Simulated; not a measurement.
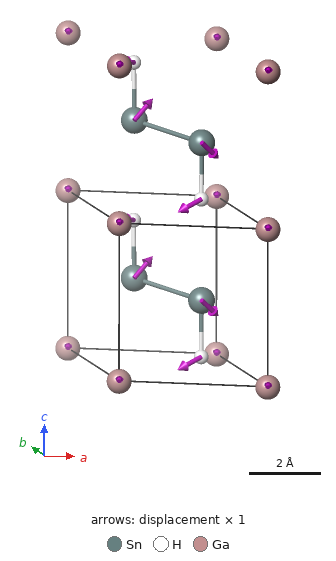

This is a relaxation of a crystal of GaSn$_{2}$H$_{2}$ (a generated structure, set up in P1). The starting structure is drawn; purple arrows show the displacements, at their true length.

Style: ball-and-stick. Shown: the cell of the calculation, reduced to other axes, repeated 1 × 1 × 2 with one cell outlined, slightly off an axis. Lengths and directions refer to the drawn axes.

The start is a swapped structure.

These are results of DFT, PAW plane waves, r2SCAN, not measurements. (plane-wave cutoff 500 eV; k-point mesh 5 × 5 × 4; occupations fermi dirac; smearing width 0.1 eV; mesh shifted by (0.5, 0, 0.5); no spin polarisation; atoms relaxed in a fixed cell; at most 60 steps)

> What happened in the run?

After 17 accepted moves (22 points after the start) the energy has fallen by 2.163 eV per cell of the calculation. Largest force component: 2.1 eV/Å at the start, 0.008 eV/Å at the end. The line search rejected the trial steps at points 16, 19, 21 of the run. 2 steps only repeated the SCF at the same geometry. The largest move is that of a Sn atom, 0.87 Å along [3 2 2]. By element the largest moves are Sn 0.87 Å, H 0.86 Å, Ga 0.22 Å. The cell stays as it was. Among the contacts that change: Ga–H 2.538 → 1.650 Å, Ga–H 2.539 → 1.754 Å, Ga–Sn 3.325 → 2.625 Å, Ga–Sn 3.319 → 2.702 Å. New bonds form: Ga–H (2.54 → 1.65 Å), Ga–H (2.54 → 1.75 Å), Ga–Sn (3.32 → 2.63 Å), Ga–Sn (3.32 → 2.70 Å). Among the angles between lasting bonds that change: Sn–Sn–H 96.9° → 160.6°, Sn–Sn–H 96.1° → 149.5°, Sn–Sn–Sn 119.4° → 98.3°. The space group stays P1 (No. 1).

Run time: the run behind this (5 atoms in its input) took 6.8 min (wall time) on 2 threads of Arm Neoverse V1, with a peak memory of 0.57 GiB. Command: `dft run input.yaml --threads 2 --pin off --max-ram 2560MiB --backend cpu --events-out ev --progress --plain --runs-dir out`. The host was shared, and the program was a development build.
